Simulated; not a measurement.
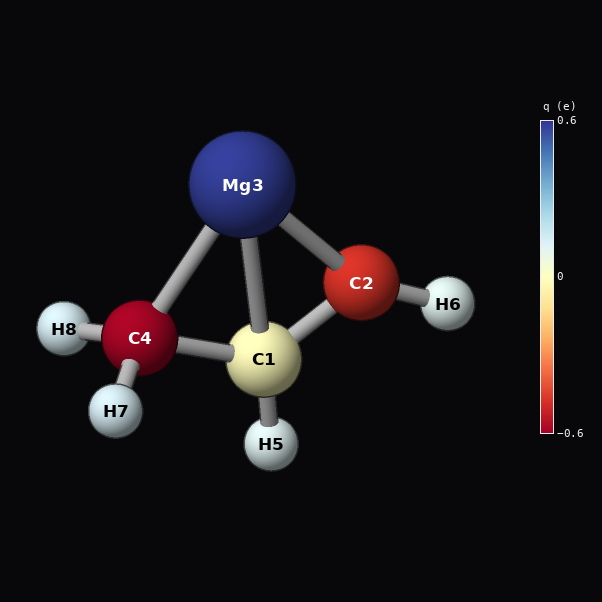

Atoms are coloured by their Mulliken charges. The computed structure is the end point of a PBE0-D4/def2-TZVP optimisation. No frequency run is at hand to confirm it as a minimum. Level of theory: RKS PBE0-D4/def2-TZVP.

List the Mulliken charges.

```csv
atom,value (e)
C1,−0.01
C2,−0.47
Mg3,0.58
C4,−0.58
H5,0.11
H6,0.11
H7,0.13
H8,0.13
```

Mulliken values depend strongly on the basis set and can even reverse the polarity of a bond.

Cost: the PBE0-D4/def2-TZVP relaxation behind this (8 atoms in its input) took 24 s of wall time on 2 threads of Arm Neoverse V2. The host was shared, so the time is rough. The program was a development build.
